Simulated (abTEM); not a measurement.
# Intensity of 001 against tilt in MnBr₂

MnBr₂, trigonal, space group P3̄m1 (No. 164); a = 3.899 Å and c = 7.205 Å. A beam of 200 keV electrons is tilted in steps through the Bragg condition of 001 (1.0 on the axis, a tilt of 1.74 mrad), in a multislice simulation (abTEM) with the atoms at rest. It is also turned 55 mrad off the zone axis [100], so that at the Bragg condition 73 % or more of the intensity stays in the row of reflections through the direct beam and 001.

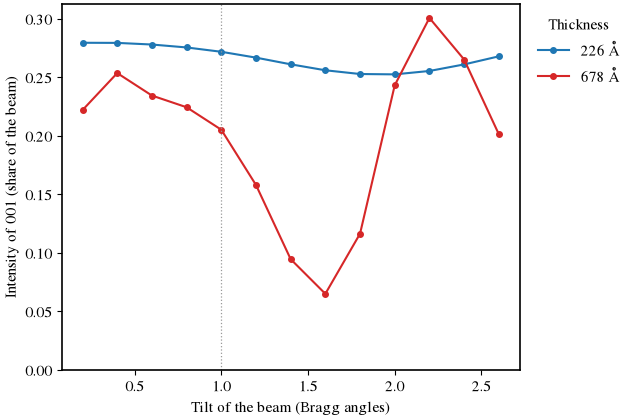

Behind 678 Å the highest value shown is 30 %, at 2.2 Bragg angles. With only the direct and one diffracted beam the curve would be the same on both sides of 1.0. Here it is 25.4 % at 0.4 and 6.5 % at 1.6, so other beams take part. The potential includes the change by bonding. With free atoms alone the curve for 678 Å would differ by up to 2 % of its highest value; such differences let electron diffraction measure bonding. Whether MnBr₂ takes this structure at room conditions isn't tested here.

Cost of the run (abTEM, rocking curves, MnBr2): 1.9 min of wall time on 1 thread of Intel Xeon at 2.80GHz (Skylake/Cascade Lake), shared host.
